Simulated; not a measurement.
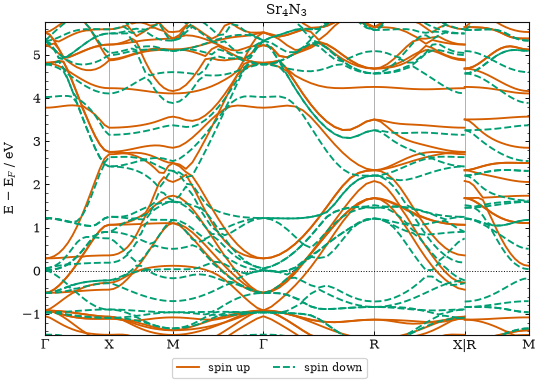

Band structure. Energies are counted from the Fermi level.

> Which Bravais lattice do the labels of the path belong to?

A simple cubic lattice: the path Γ–X–M–Γ–R–X|R–M runs through the special points of its Brillouin zone.

Structure: Sr$_{4}$N$_{3}$, space group Pm-3m (No. 221), 7 atoms in the cell; a = 5.74 Å, b = 5.74 Å, c = 5.74 Å, α = 90.00°, β = 90.00°, γ = 90.00°.

Computed with an electronic-structure code: DFT PBE, scalar-relativistic, plane waves, PAW, spin-polarised, 8×8×8 k mesh.

> Does this material conduct, going by its bands?

A metal: bands cross the Fermi level along this path.

The structure is an invented one, so it need not be a known or stable phase.

Run time: the run behind this (7 atoms in its input, 2 SCF iterations) needed 2.3 min of wall time on one thread of Arm Neoverse V2, with a peak memory of 0.84 GiB. The host was shared with other jobs. The program was a development build.
